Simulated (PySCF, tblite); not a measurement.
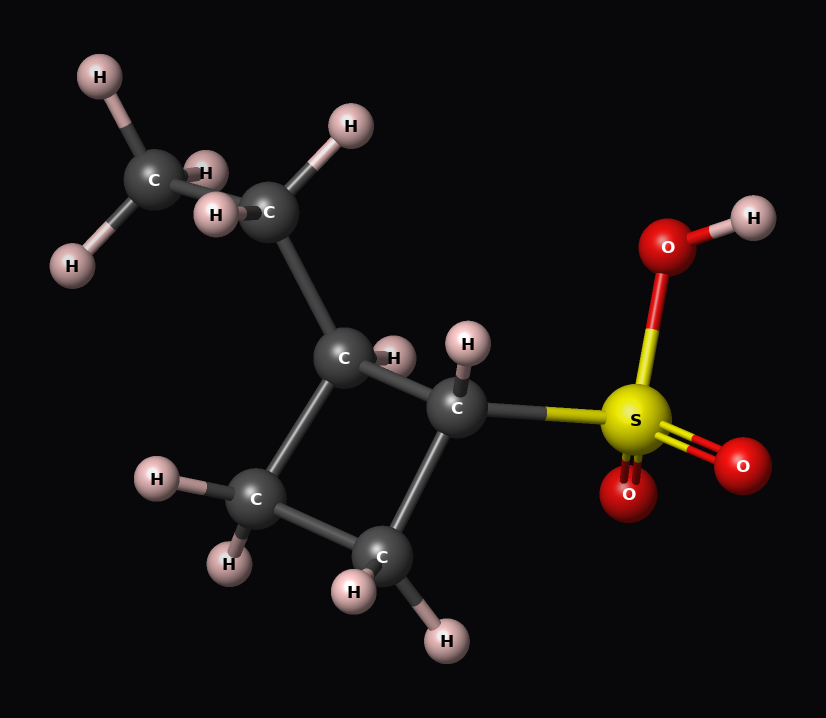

Ball-and-stick drawing of a structure.

The geometry was computed by an optimisation with GFN2-xTB. A GFN2-xTB frequency run at this geometry shows a minimum.

Question: Which formula does it have?

Answer: C₆H₁₂O₃S, 22 atoms: 6 carbon, 12 hydrogen, 3 oxygen and 1 sulfur.

Question: Give a SMILES string for it.

Answer: CC[C@@H]1CC[C@H]1S(=O)(=O)O

Question: Count the bonded pairs by element.

Answer: 11 C–H, 6 C–C, 3 O–S, 1 C–S, 1 O–H.

Question: Which point group does it belong to?

Answer: C1.

Question: Describe its rings.

Answer: Independent rings (smallest set): 1 of 4 members.

The parts below concern this one geometry. Atoms keep their numbers from picture to picture.

**Geometry**

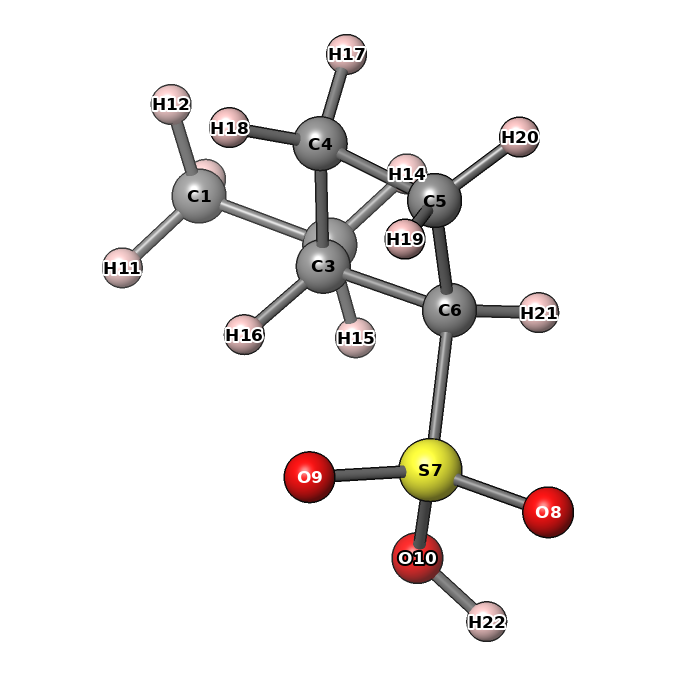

C2 lies behind C3. The molecule seen nearly along the C3–C2 bond, C3 in front. Atoms fade into the background with distance from the viewer. A GFN2-xTB frequency run at this geometry shows a minimum.

Question: What is the torsion angle C4–C3–C2–C1? The sign is positive where the front bond must turn clockwise to cover the back bond.

Answer: −73°, synclinal (gauche). The bonds about C3–C2 are staggered.

**NMR shielding**

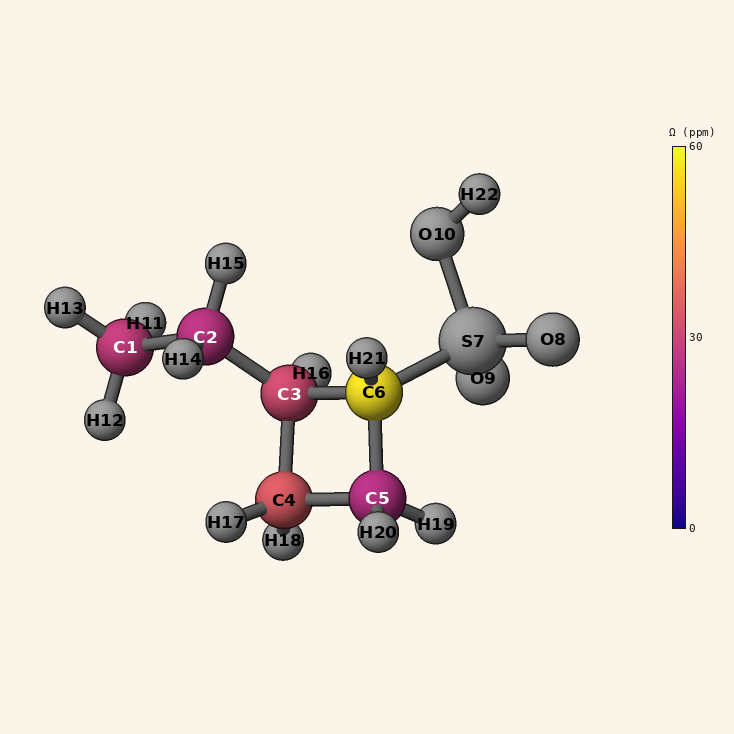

The C atoms are coloured by the span of their shielding tensor. A GFN2-xTB frequency run at this geometry shows a minimum. Method: GIAO PBE0/pcSseg-1 NMR shielding, non-relativistic, gas phase (PySCF 2.14.0). Principal shieldings σ11 ≤ σ22 ≤ σ33, span Ω = σ33 − σ11, skew κ = 3(σiso − σ22)/Ω.

Question: Which C atom has the most anisotropic shielding?

Answer: C6, with a span of 57 ppm.

Give the shielding tensors of the C atoms.

| atom | σ11 | σ22 | σ33 | σiso | Ω | κ |
| --- | --- | --- | --- | --- | --- | --- |
| C1 | 159.9 | 173.6 | 188.3 | 173.9 | 28.5 | 0.04 |
| C2 | 143.5 | 147.2 | 170.3 | 153.7 | 26.8 | 0.72 |
| C3 | 134.2 | 146.1 | 165.8 | 148.7 | 31.6 | 0.25 |
| C4 | 146.3 | 161.8 | 181.1 | 163.0 | 34.8 | 0.11 |
| C5 | 157.8 | 165.7 | 183.9 | 169.1 | 26.1 | 0.40 |
| C6 | 97.4 | 112.4 | 154.4 | 121.4 | 57.0 | 0.47 |

Shieldings and span in ppm.

**Bond orders**

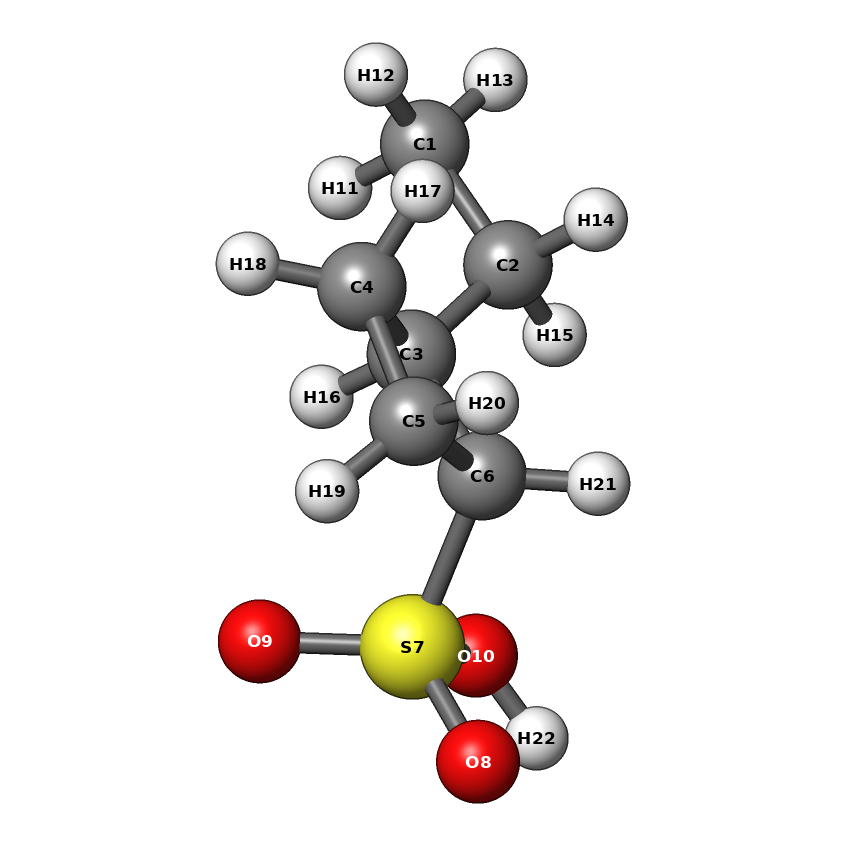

Every bond is drawn as one stick. A GFN2-xTB frequency run at this geometry shows a minimum. Computed with PBE0/pcSseg-1 (PySCF 2.14.0).

List the Mayer bond orders of C1–C2, C2–C3, C3–C4, C3–C6, C4–C5, C5–C6, C6–S7, S7–O8, S7–O9, S7–O10 (bonds between heavy atoms, one of each equivalent set).

```json
{"bond": "C1–C2", "Mayer order": "1.06", "length (Å)": "1.525"}
{"bond": "C2–C3", "Mayer order": "0.99", "length (Å)": "1.521"}
{"bond": "C3–C4", "Mayer order": "1.01", "length (Å)": "1.542"}
{"bond": "C3–C6", "Mayer order": "0.91", "length (Å)": "1.529"}
{"bond": "C4–C5", "Mayer order": "1.06", "length (Å)": "1.538"}
{"bond": "C5–C6", "Mayer order": "0.98", "length (Å)": "1.526"}
{"bond": "C6–S7", "Mayer order": "0.90", "length (Å)": "1.795"}
{"bond": "S7–O8", "Mayer order": "1.77", "length (Å)": "1.434"}
{"bond": "S7–O9", "Mayer order": "1.79", "length (Å)": "1.426"}
{"bond": "S7–O10", "Mayer order": "0.92", "length (Å)": "1.626"}
```

**Charges**

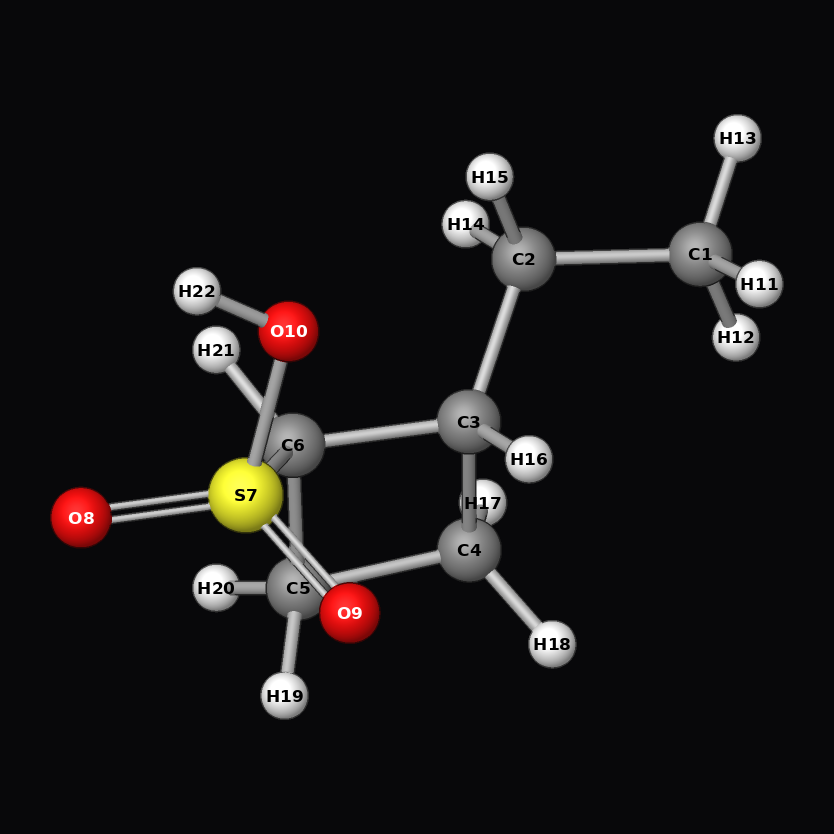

The questions are on Mulliken charges. A GFN2-xTB frequency run at this geometry shows a minimum. Properties computed with PBE0/pcSseg-1, gas phase (PySCF 2.14.0).

Question: Which atom carries the highest charge (most positive or least negative)?

Answer: S7 (1.23 e).

Question: And the lowest?

Answer: O8 (−0.53 e).

List the Mulliken charges.

```csv
atom,value (e)
C1,−0.26
C2,−0.18
C3,−0.30
C4,−0.14
C5,−0.13
C6,−0.39
S7,1.23
O8,−0.53
O9,−0.50
O10,−0.47
H11,0.11
H12,0.11
H13,0.12
H14,0.11
H15,0.13
H16,0.15
H17,0.11
H18,0.13
H19,0.14
H20,0.14
H21,0.15
H22,0.26
```

Mulliken values depend strongly on the basis set and can even reverse the polarity of a bond.

Wall times with 22 atoms in the input: PBE0/pcSseg-1 NMR shielding in PySCF, 3.6 min, on one thread of Intel Xeon at 2.5 GHz. Time covers all that its run computed. The hosts were shared with other jobs, which can slow a run.
